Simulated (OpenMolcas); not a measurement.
**CH4BFO (SMILES OCBF): a chain of runs**

Wanted: a single-point energy (HF/ANO-RCC-MB), then the energy (CASSCF(2,2)/ANO-RCC-VDZP), then an energy scan (CASPT2(2,2)/ANO-RCC-VDZP), then the energy along one coordinate (SC-NEVPT2(2,2)/ANO-RCC-VDZP), then an energy scan (MC-PDFT[tPBE](2,2)/ANO-RCC-VDZP) of CH4BFO. 

The results are computed with OpenMolcas 26.06.

**1. The system as given**

CH4BFO has 8 atoms, charge 0, and is taken as a singlet. SMILES: `OCBF`. The shape is that of a PBE0-D4/def2-TZVP optimisation. This is one conformer, not always the lowest.

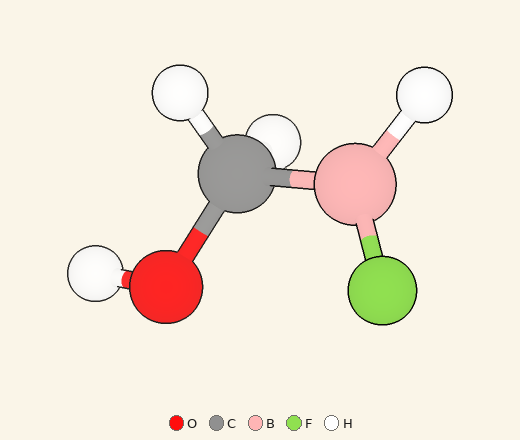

The structure, seen from a chosen angle (oxygen red, carbon grey, boron pink, fluorine green, hydrogen white).

**2. A single-point energy at HF/ANO-RCC-MB (DKH2) (run 1)**

Input file input.xyz:

```xyz
8

O     -1.240500     0.762600    -0.169300
C      0.117900     0.425000    -0.013600
B      0.368600    -1.112000     0.076000
F     -0.622900    -1.976700     0.007200
H     -1.319100     1.717500    -0.217300
H      0.563100     0.872000     0.893700
H      0.744200     0.799800    -0.843400
H      1.481000    -1.545400     0.210800
```

Input file step1.inp:

```
* CH4BFO Hartree-Fock

&GATEWAY
 Coord = input.xyz
 Basis = ANO-RCC-MB
 Group = NoSym

&SEWARD

&SCF
 PrOrbitals = 0

&LOCALISATION
 Occupied
 Freeze
 Pipek-Mezey

&LOCALISATION
 FileOrb = $Project.LocOrb
 Virtual
 Pipek-Mezey
```

Launch:

```
$ export MOLCAS_MEM=1860
$ pymolcas step1.inp > step1.log
```

Log, shortened:

```text
--- Start Module: gateway ---
[...]
--- Stop Module: gateway /rc=_RC_ALL_IS_WELL_ ---
[...]
      Basis functions           24
[...]
       Convergence after  10 Iterations
[...]
::    Total SCF energy                               -239.1829699187
[...]
      Total spin, S                                     0.0000000000
[...]
      Total electronic charge=   32.000000
      Total            charge=   -0.000000
[...]
      Dipole Moment (debye):
      Origin of the operator (angstrom)=   -0.3985   -0.4939   -0.0299
                   X=  2.2344E+00               Y=  2.3935E+00               Z=  1.3423E-01           Total=  3.2771E+00
      Quadrupole Moment (debye*angstrom):
[...]
--- Start Module: localisation ---
[...]
--- Stop Module: localisation /rc=_RC_ALL_IS_WELL_ ---
--- Start Module: localisation ---
[...]
--- Stop Module: localisation /rc=_RC_ALL_IS_WELL_ ---
[...]
```

Run time: 3.6 s. Hardware: 1 thread of Intel Xeon Platinum 8375C at 2.90GHz (Ice Lake), shared host; peak memory 0.41 GiB.

**3. The energy at CASSCF(2,2)/ANO-RCC-VDZP (DKH2, RICD fitting) (run 2)**

input.xyz is that of step 2.

Input file step2.input:

```
* CH4BFO CASSCF
&GATEWAY
Coord=input.xyz
Basis=ANO-RCC-MB
Group=NoSym
&SEWARD
&RASSCF
FileOrb=$CurrDir/step1.LocOrb
Alter=2
1 8 16
1 17 19
Spin=1
Nactel=2 0 0
Inactive=15
Ras2=2
OrbListing=Nothing
>>> COPY $Project.RunFile RUNFIL1
>>> COPY $Project.RasOrb INPORB
&GATEWAY
Coord=input.xyz
Basis=ANO-RCC-VDZP
Group=NoSym
RICD
&SEWARD
>>> COPY $Project.RunFile RUNFIL2
&EXPBAS
&RASSCF
FileOrb=$Project.ExpOrb
Spin=1
Nactel=2 0 0
Inactive=15
Ras2=2
OrbListing=Nothing
```

Launch:

```
$ export MOLCAS_MEM=1860
$ pymolcas step2.input > step2.log
```

Log, shortened:

```text
--- Start Module: gateway ---
[...]
      Basis functions           24
[...]
      Number of active orbitals                  2
[...]
      Spin quantum number                      0.0
[...]
      Active orbitals                            2
[...]
      Number of CSFs                             3
[...]
      Number of root(s) required                 1
[...]
      Convergence after  9 iterations
[...]
      printout of CI-coefficients larger than  0.05 for root  1
      energy=    -239.192918
      conf/sym  11     Coeff  Weight
             1  20   0.99762 0.99525
             3  02  -0.06889 0.00475
      Natural orbitals and occupation numbers for root  1
      sym 1:   1.990508   0.009492
      ************************************************************************************************************************
      *                                                    Final results                                                     *
[...]
::    RASSCF root number  1 Total energy:   -239.19291750
[...]
      Basis functions           76
[...]
      Convergence after 16 iterations
[...]
::    RASSCF root number  1 Total energy:   -239.48992320
[...]
      Total electronic charge=   32.000000
      Total            charge=   -0.000000
[...]
```

Wall time 9 s (1 thread of Intel Xeon Platinum 8375C at 2.90GHz (Ice Lake), shared host); peak memory 0.41 GiB.

**4. An energy scan at CASPT2(2,2)/ANO-RCC-VDZP (DKH2, RICD fitting, ipea shift 0.25 Eh, pt2 variant SS) (run 3)**

Input file step3.inp:

```
>>> COPY $CurrDir/step2.RasOrb $Project.RasOrb
>>> ForEach K in (1, 2, 3, 4, 5, 6, 7, 8, 9)

&GATEWAY
 Coord=$CurrDir/point$K.xyz
 Basis=ANO-RCC-VDZP
 Group=NoSym
 RICD

&SEWARD

&RASSCF
 FileOrb=$Project.RasOrb
 Spin=1
 Nactel=2 0 0
 Inactive=15
 Ras2=2
 OrbListing=Nothing

&CASPT2
 Imaginary=0.2
 Frozen=4
>>> EndDo
```

Launch:

```
$ export MOLCAS_MEM=1860
$ pymolcas step3.inp > step3.log
```

Log:

```text
--- Start Module: gateway ---

                                              &GATEWAY

                       available to each process: 1.9 GB of memory, 1 thread

++    Symmetry information:
      ---------------------

                    Character Table for C1

                             E
                    a        1  x, y, xy, Rz, z, xz, Ry, yz, Rx, I
--

++    Basis set information:
      ----------------------

      Basis set label: O.ANO-RCC...3S2P1D.

      Electronic valence basis set:
      ------------------
      Associated Effective Charge   8.000000 au
      Associated Actual Charge      8.000000 au
      Nuclear Model: Point charge

      Shell  nPrim  nBasis  Cartesian Spherical Contaminant
         s      14       3        X
         p       9       2        X
         d       4       1                 X

      Basis set label: C.ANO-RCC...3S2P1D.

      Electronic valence basis set:
      ------------------
      Associated Effective Charge   6.000000 au
      Associated Actual Charge      6.000000 au
      Nuclear Model: Point charge

      Shell  nPrim  nBasis  Cartesian Spherical Contaminant
         s      14       3        X
         p       9       2        X
         d       4       1                 X

      Basis set label: B.ANO-RCC...3S2P1D.

      Electronic valence basis set:
      ------------------
      Associated Effective Charge   5.000000 au
      Associated Actual Charge      5.000000 au
      Nuclear Model: Point charge

      Shell  nPrim  nBasis  Cartesian Spherical Contaminant
         s      14       3        X
         p       9       2        X
         d       5       1                 X

      Basis set label: F.ANO-RCC...3S2P1D.

      Electronic valence basis set:
      ------------------
      Associated Effective Charge   9.000000 au
      Associated Actual Charge      9.000000 au
      Nuclear Model: Point charge

      Shell  nPrim  nBasis  Cartesian Spherical Contaminant
         s      14       3        X
         p       9       2        X
         d       4       1                 X

      Basis set label: H.ANO-RCC...2S1P.

      Electronic valence basis set:
      ------------------
      Associated Effective Charge   1.000000 au
      Associated Actual Charge      1.000000 au
      Nuclear Model: Point charge

      Shell  nPrim  nBasis  Cartesian Spherical Contaminant
         s       8       2        X
         p       4       1        X
--

++    Molecular structure info:
      -------------------------

                    ************************************************
                    **** Cartesian Coordinates / bohr, angstrom ****
                    ************************************************

     Center  Label                x              y              z                     x              y              z
        1      O1              -2.531073       1.278135      -0.332898             -1.339386       0.676360      -0.176162
        2      C2               0.035931       0.640164      -0.038668              0.019014       0.338760      -0.020462
        3      B3               0.509686      -2.264345       0.130652              0.269714      -1.198240       0.069138
[... 4 lines of this table left out ...]
        8      H8               2.611817      -3.083353       0.385387              1.382114      -1.631640       0.203938

                    ***************************************
                    *    InterNuclear Distances / bohr    *
                    ***************************************

               1 O1            2 C2            3 B3            4 F4            5 H5            6 H6
    1 O1       0.000000
    2 C2       2.661407        0.000000
    3 B3       4.691509        2.947759        0.000000
    4 F4       5.204712        4.540919        2.241215        0.000000
    5 H5       1.812873        3.672598        6.250518        6.995322        0.000000
    6 H6       3.961630        2.088302        4.071787        5.851065        4.428523        0.000000
    7 H7       3.961593        2.088378        4.071187        5.849338        4.428327        3.303253
    8 H8       6.781432        4.547481        2.270379        3.862562        8.165355        5.053990

               7 H7            8 H8
    7 H7       0.000000
    8 H8       5.054505        0.000000

                    *******************************************
                    *    InterNuclear Distances / angstrom    *
                    *******************************************

               1 O1            2 C2            3 B3            4 F4            5 H5            6 H6
    1 O1       0.000000
    2 C2       1.408356        0.000000
    3 B3       2.482640        1.559887        0.000000
    4 F4       2.754215        2.402951        1.186000        0.000000
    5 H5       0.959331        1.943455        3.307632        3.701765        0.000000
    6 H6       2.096404        1.105082        2.154697        3.096250        2.343474        0.000000
    7 H7       2.096385        1.105122        2.154379        3.095336        2.343370        1.748006
    8 H8       3.588579        2.406423        1.201433        2.043980        4.320920        2.674456

               7 H7            8 H8
    7 H7       0.000000
    8 H8       2.674729        0.000000

[... 168 lines left out ...]
      Convergence after 12 iterations
[... 12 lines left out ...]
      conf/sym  11     Coeff  Weight
[... 14 lines left out ...]
      RASSCF energy for state  1                   -239.46731853
[... 42 lines left out ...]
      Dipole Moment (debye):
[... 104 lines left out ...]
      Imaginary shift                            0.20
[... 51 lines left out ...]
      Total energy:            -240.0580599645
[... 322 lines left out ...]
                                         RASSCF iterations: Energy and convergence statistics
[... 21 lines left out ...]
      energy=    -239.489915
[... 11 lines left out ...]
++    Final optimization conditions:
[... 17 lines left out ...]
      Von Neumann Entropy (Root   1) =  0.05255
[... 91 lines left out ...]
 ###    WARNING: User changed nr of frozen orbitals.                         ###
[... 89 lines left out ...]
      Reference energy:        -239.4899146309
[... 258 lines left out ...]
      Nuclear repulsion energy =  108.55709341
[... 89 lines left out ...]
      printout of CI-coefficients larger than  0.05 for root  1
[... 9 lines left out ...]
      *                                                    Final results                                                     *
[... 19 lines left out ...]
::    RASSCF root number  1 Total energy:   -239.48135274
[... 80 lines left out ...]
      Spin density orbitals for root   1 are written to the SPDORB.1 file
[... 99 lines left out ...]
  FINAL CASPT2 RESULT:
[... 27 lines left out ...]
::    CASPT2 Root  1     Total energy:   -240.07213276
[... 317 lines left out ...]
      Note: transformation to natural orbitals
[... 8 lines left out ...]
      Natural orbitals and occupation numbers for root  1
[... 20 lines left out ...]
      Final state energy(ies):
[... 82 lines left out ...]
      Natural orbitals for root   1 are written to the RASORB.1 file
[... 72 lines left out ...]
 Compute H0 matrices for state    1
[... 34 lines left out ...]
      Reference weight:           0.85297
[... 331 lines left out ...]
      Convergence after 17 iterations
[... 12 lines left out ...]
      conf/sym  11     Coeff  Weight
[... 14 lines left out ...]
      RASSCF energy for state  1                   -239.39447718
[... 42 lines left out ...]
      Dipole Moment (debye):
[... 105 lines left out ...]
      Imaginary shift                            0.20
[... 50 lines left out ...]
      Total energy:            -239.9798281685
[... 322 lines left out ...]
                                         RASSCF iterations: Energy and convergence statistics
[... 21 lines left out ...]
      energy=    -239.340075
[... 11 lines left out ...]
++    Final optimization conditions:
[... 17 lines left out ...]
      Von Neumann Entropy (Root   1) =  0.34511
[... 92 lines left out ...]
 ###    WARNING: User changed nr of frozen orbitals.                         ###
[... 87 lines left out ...]
      Reference energy:        -239.3400752351
[... 259 lines left out ...]
      Nuclear repulsion energy =   93.69210272
[... 89 lines left out ...]
      printout of CI-coefficients larger than  0.05 for root  1
[... 9 lines left out ...]
      *                                                    Final results                                                     *
[... 19 lines left out ...]
::    RASSCF root number  1 Total energy:   -239.29804806
[... 81 lines left out ...]
      Spin density orbitals for root   1 are written to the SPDORB.1 file
[... 97 lines left out ...]
  FINAL CASPT2 RESULT:
[... 26 lines left out ...]
::    CASPT2 Root  1     Total energy:   -239.86556335
[... 317 lines left out ...]
      Note: transformation to natural orbitals
[... 8 lines left out ...]
      Natural orbitals and occupation numbers for root  1
[... 20 lines left out ...]
      Final state energy(ies):
[... 83 lines left out ...]
      Natural orbitals for root   1 are written to the RASORB.1 file
[... 72 lines left out ...]
 Compute H0 matrices for state    1
[... 32 lines left out ...]
      Reference weight:           0.85709
[... 332 lines left out ...]
      Convergence after 23 iterations
[... 12 lines left out ...]
      conf/sym  11     Coeff  Weight
[... 14 lines left out ...]
      RASSCF energy for state  1                   -239.26865855
[... 42 lines left out ...]
      Dipole Moment (debye):
[... 26 lines left out ...]
      Total       -0.5585  -0.0538   0.1087  -0.0059   0.3323   0.0913   0.0913  -0.0054
--

      Natural Bond Order analysis for root number:  1

++    Natural Bond Order analysis
      ---------------------------
      Based on LoProp computed density
      -------------------------------------------------------------------------------------
      Atom A       Atom B       Bond Order
      -------------------------------------------------------------------------------------
      NBO located      0.999 non-bonded electrons on atom O1
      NBO located      0.977 non-bonded electrons on atom O1
      NBO located      0.997 non-bonded electrons on atom C2
      NBO located      0.995 non-bonded electrons on atom B3
      NBO located      1.000 non-bonded electrons on atom F4
      NBO located      1.000 non-bonded electrons on atom F4
      NBO located      1.001 non-bonded electrons on atom F4
      The remaining   11.033 electrons are to be considered as diffuse
--

--

      Average orbitals are written to the RASORB file
      Natural orbitals for root   1 are written to the RASORB.1 file
      Spin density orbitals for root   1 are written to the SPDORB.1 file

--- Stop Module: rasscf /rc=_RC_ALL_IS_WELL_ ---
--- Module rasscf spent 3 seconds ---

--- Start Module: caspt2 ---

                                              &CASPT2

                       available to each process: 1.9 GB of memory, 1 thread

 ###############################################################################
 ###    WARNING: User changed nr of frozen orbitals.                         ###
 ###############################################################################

++    Wave function specifications:
      -----------------------------

      Number of closed shell electrons          22
      Number of electrons in active shells       2
      Max number of holes in RAS1 space          0
      Max number of electrons in RAS3 space      0
      Number of inactive orbitals               11
      Number of active orbitals                  2
      Number of secondary orbitals              59
      Spin quantum number                      0.0
      State symmetry                             1
      Number of CSFs                             3
      Number of CASSCF root(s) available         1
      CASPT2 state passed to geometry opt.       1
      A file JOBMIX will be created
      This is a CASSCF or RASSCF reference function
--

++    Orbital specifications:
      -----------------------

      Symmetry species                           1
                                                 a
      Frozen orbitals                            4
      Inactive orbitals                         11
      Active orbitals                            2
      Secondary orbitals                        59
      Deleted orbitals                           0
      Number of basis functions                 76
--

++    CASPT2 specifications:
      ----------------------

      Type of calculation                        SS-CASPT2
      Fock operator                              state-specific
      IPEA shift                                 0.25
      Real shift                                 0.00
      Imaginary shift                            0.20
      The input orbitals will be transformed to quasi-canonical
--

--------------------------------------------------------------------------------
 Estimated memory requirements:
  POLY3 :                   250070
  RHS:                      504376
  SIGMA :                   483640
  PRPCTL:                        0
 Available workspace:    232486362

++ CASPT2 computation for group   1

********************************************************************************
 Multi-State initialization phase begins for group   1
--------------------------------------------------------------------------------
********************************************************************************
 Compute H0 matrices for state    1
--------------------------------------------------------------------------------
--------------------------------------------------------------------------------
 H0 matrices have been computed.

********************************************************************************
  CASPT2 EQUATION SOLUTION
--------------------------------------------------------------------------------

  Total nr of CASPT2 parameters:
   Before reduction:      314811
   After  reduction:      306357

 Variance of |WF0>:       2.1791872599

 The contributions to the second order correlation energy in atomic units.
-----------------------------------------------------------------------------------------------------------------------------
  IT.      VJTU        VJTI        ATVX        AIVX        VJAI        BVAT        BJAT        BJAI        TOTAL       RNORM
-----------------------------------------------------------------------------------------------------------------------------
   1     0.000000   -0.000030    0.000000   -0.011619   -0.016220   -0.000060   -0.054788   -0.461470   -0.544187    0.001320
   2     0.000000   -0.000030    0.000000   -0.011655   -0.016226   -0.000060   -0.054853   -0.461478   -0.544302    0.000133
   3     0.000000   -0.000030    0.000000   -0.011656   -0.016226   -0.000060   -0.054854   -0.461478   -0.544304    0.000020
   4     0.000000   -0.000030    0.000000   -0.011656   -0.016226   -0.000060   -0.054853   -0.461478   -0.544303    0.000002
-----------------------------------------------------------------------------------------------------------------------------

  FINAL CASPT2 RESULT:

      Reference energy:        -239.2686585543
      E2 (Non-variational):      -0.5443029177
      Shift correction:          -0.0023408746
      E2 (Variational):          -0.5466437923
      Total energy:            -239.8153023466
      Residual norm:              0.0000004720
      Reference weight:           0.85946

      Contributions to the CASPT2 correlation energy
      Active & Virtual Only:         -0.0000596957
      One Inactive Excited:          -0.0665090417
      Two Inactive Excited:          -0.4777341803

++ Denominators, etc.
--------------------------------------------------------------------------------------------------------------
 Report on small energy denominators, large coefficients, and large energy contributions.
CASE  SYMM ACTIVE-MIX  NON-ACTIVE INDICES          DENOMINATOR     RHS VALUE       COEFFICIENT     CONTRIBUTION
VJTU     1  Mu1.0001  In1.013                       0.29769220     -0.00000007     -0.00077011      0.00000000
VJTU     1  Mu1.0001  In1.014                       0.22669792      0.00000029     -0.00055210     -0.00000000
VJTU     1  Mu1.0001  In1.015                       0.20464651     -0.00000000     -0.00000037      0.00000000
[... 10 lines of this table left out ...]
BJAIM    1  Se1.069 In1.009 Se1.069 In1.010         6.96561666     -0.25372741      0.03639569     -0.00923458
--

   (Skipping property calculation,
    use PROP keyword to activate)
--

  Total CASPT2 energies:
::    CASPT2 Root  1     Total energy:   -239.81530235

  A NEW JOBIPH FILE NAMED 'JOBMIX' IS PREPARED.
********************************************************************************
--- Stop Module: caspt2 /rc=_RC_ALL_IS_WELL_ ---

>>> END FOREACH

.##################.
.# Happy landing! #.
.##################.

    Timing: Wall=57.64 User=51.81 System=5.64
```

Run time: 58 s. Hardware: 1 thread of Intel Xeon Platinum 8375C at 2.90GHz (Ice Lake), shared host; peak memory 0.086 GiB.

The scan, from its lowest point:

```tsv
F4–B3 (Å)	energy (kJ/mol)
1.186	60.5
1.317	0.0
1.449	23.6
1.647	119.2
1.910	265.9
2.240	424.6
2.635	565.9
3.162	664.0
3.952	697.9
```

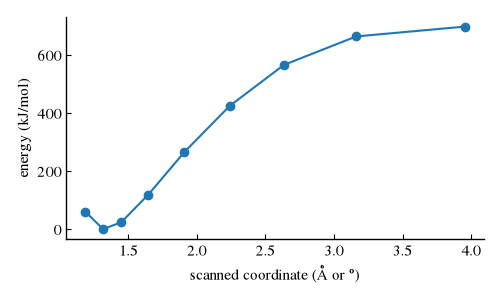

Energy along the scan.

(Continued in part 2 of 3.)
